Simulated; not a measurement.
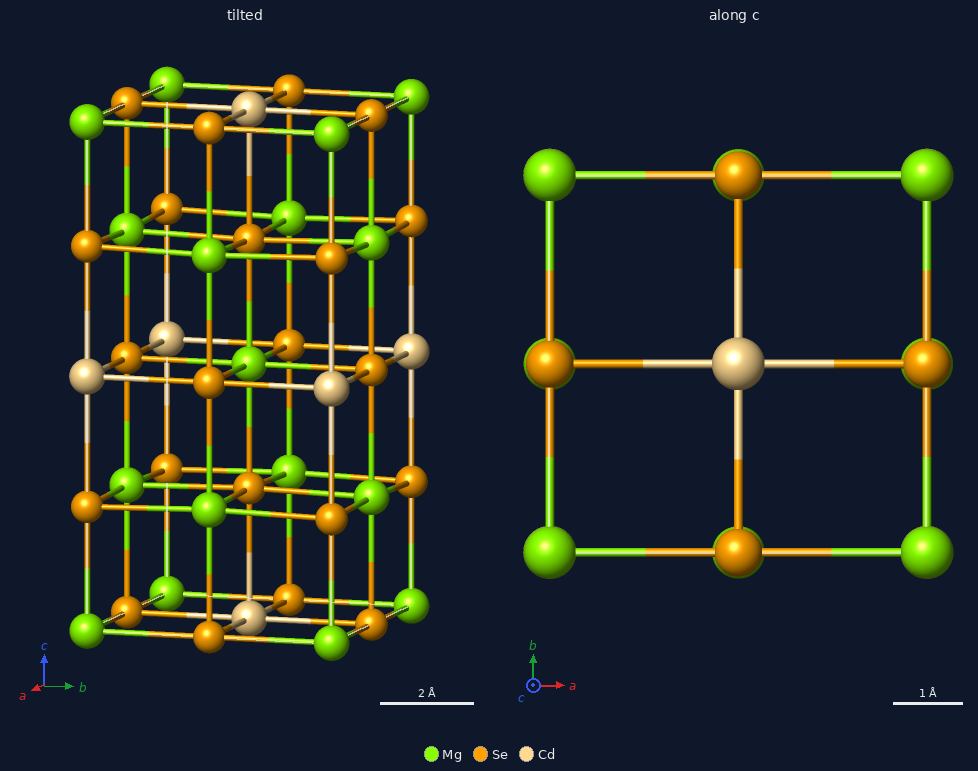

Drawn in the ball-and-stick manner and seen slightly off an axis and along the c axis. The edges of the conventional unit cell are marked.

Mg3CdSe4, space group I4/mmm (No. 139), a = 5.536 Å, b = 5.536 Å, c = 11.091 Å, α = 90.00°, β = 90.00°, γ = 90.00°. The cell started as a structure type filled with these elements by a generator (whether the compound takes this form wasn't checked). Earlier steps of the study, as a rule a relaxation of our own, may have changed the cell and positions, so they can lie some per cent off the listed ones. It went into a calculation with the program.

This one geometry was computed with an electronic-structure code (DFT, plane waves, PAW) at five levels of theory: PBE, HSE06, r2SCAN, PBE with spin-orbit coupling and PBE0. It was relaxed beforehand with r2SCAN.

**Which level gives the highest pressure at this volume, and what does that say about its equilibrium volume?**

Highest: PBE (1.3 GPa) and PBE with spin-orbit coupling (1.3 GPa), which points to the largest equilibrium volume. Lowest, with the smallest volume: HSE06 (-0.2 GPa), r2SCAN (0.0 GPa) and PBE0 (-0.2 GPa). Levels within 0.5 GPa of each other can't be told apart.

**How does the band gap change with the level of theory?**

PBE with spin-orbit coupling: a gap of 0.28 eV, indirect; PBE: a gap of 0.29 eV, indirect; r2SCAN: a gap of 0.80 eV, indirect; HSE06: a gap of 1.10 eV, indirect; PBE0: a gap of 1.75 eV, indirect.

**Collect the results in a table.**

| level | cutoff (eV) | k-mesh of the run's cell | gap (eV) | pressure (GPa) |
| --- | --- | --- | --- | --- |
| PBE | 420 | 6×6×6 | 0.29 | 1.3 |
| HSE06 | 420 | 4×4×4 | 1.10 | -0.2 |
| r2SCAN | 500 | 6×6×6 | 0.80 | 0.0 |
| PBE with spin-orbit coupling | 420 | 6×6×6 | 0.28 | 1.3 |
| PBE0 | 420 | 4×4×4 | 1.75 | -0.2 |

Gaps are taken on the k-mesh, the band path or extra points of each run.

Cost: 5 timed runs behind this (inputs of 8 atoms) needed 8.1 to 83 s of wall time each (median 17 s), on 2 threads of AMD EPYC 7R13 (Zen 3), plus one NVIDIA H100 GPU for 3 of the runs. Among them: PBE band structure, 12 s on 2 threads; r2SCAN single point, 17 s on 2 threads; PBE0 single point, 75 s on one NVIDIA H100 GPU, with 2 threads; HSE06 single point, 83 s on one NVIDIA H100 GPU, with 2 threads. Each time covers all that its run computed. The hosts were shared, so the times are rough. The program was a development build.
